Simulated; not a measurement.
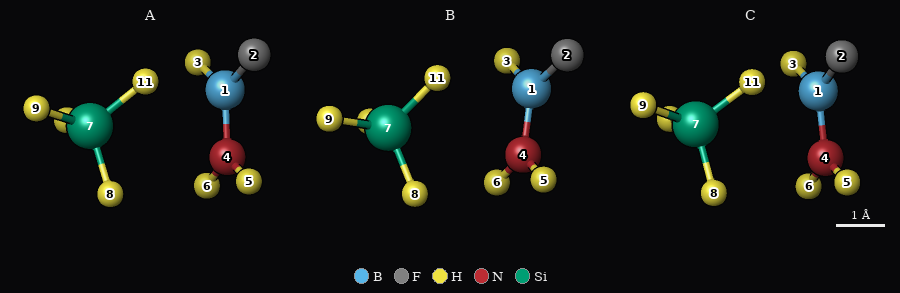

3 geometries from one relaxation of BSiNH7F, in shuffled order. A ball-and-stick model, seen at a tilt.

The run was meant to prepare an end point of a later path (reaction) calculation, from a guessed geometry; whether the relaxed structure still is that end point isn't judged here.

The calculation used an electronic-structure code, RKS PBE-D4/def2-SVP. Settings: no spin polarisation; force threshold 0.03 eV/Å; at most 50 steps.

**Order the frames from highest to lowest energy.**

C, A, B. They are steps 0, 3, 9, at +3.47 kcal/mol, +0.52 kcal/mol relative to the last. Over 7 accepted moves (9 points after the start) the energy falls by 3.47 kcal/mol. The largest force component goes from 0.66 to 0.017 eV/Å. The line search rejected the trial steps at points 2, 5 of the run, counted from 0. The forces were under the threshold at step 7 (counted from 0), but the run went on from there. The F atom moves most after the best rigid fit: 0.62 Å. Largest moves by element: F 0.62 Å, H 0.44 Å, B 0.34 Å, Si 0.20 Å, N 0.08 Å. Among the contacts that change: H–Si 1.476 → 1.500 Å, B–F 1.337 → 1.347 Å, H–Si 1.511 → 1.505 Å. Cost: 24 s on 2 threads of Arm Neoverse V1, with other jobs on the host, peak memory 0.15 GiB.
